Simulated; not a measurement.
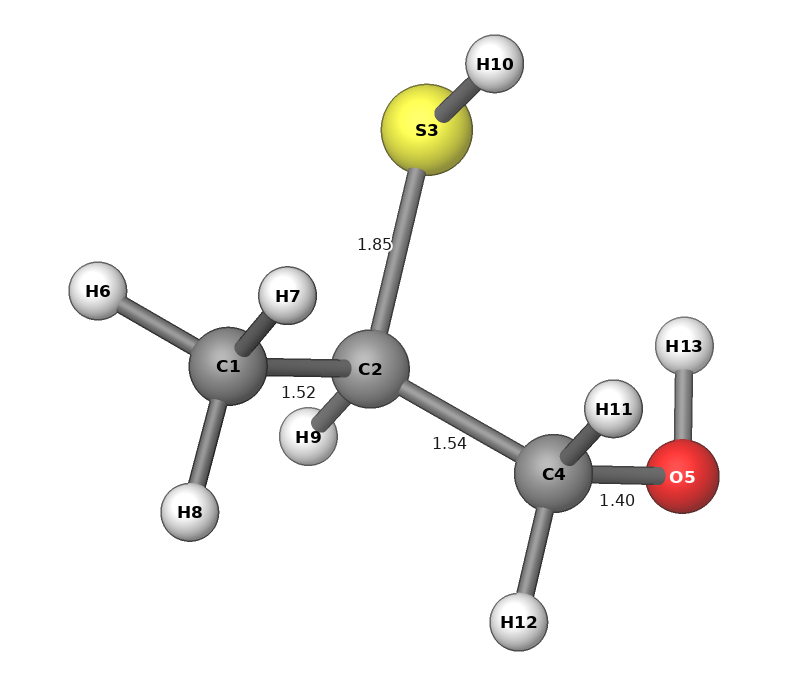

Bond lengths are marked in Å; every bond is drawn as one stick. The geometry was computed by an optimisation with PBE-D4/def2-SVP. No frequency run is at hand to confirm it as a minimum.

Q: Which of the marked bonds are single, double, triple or aromatic?

A: C1–C2 single; C2–S3 single; C2–C4 single; C4–O5 single.

Q: Write the SMILES.

A: C[C@@H](S)CO

Timing: the calculation behind this (13 atoms in its input) took 9 s of wall time on 4 threads (processor not recorded). The program was a development build.
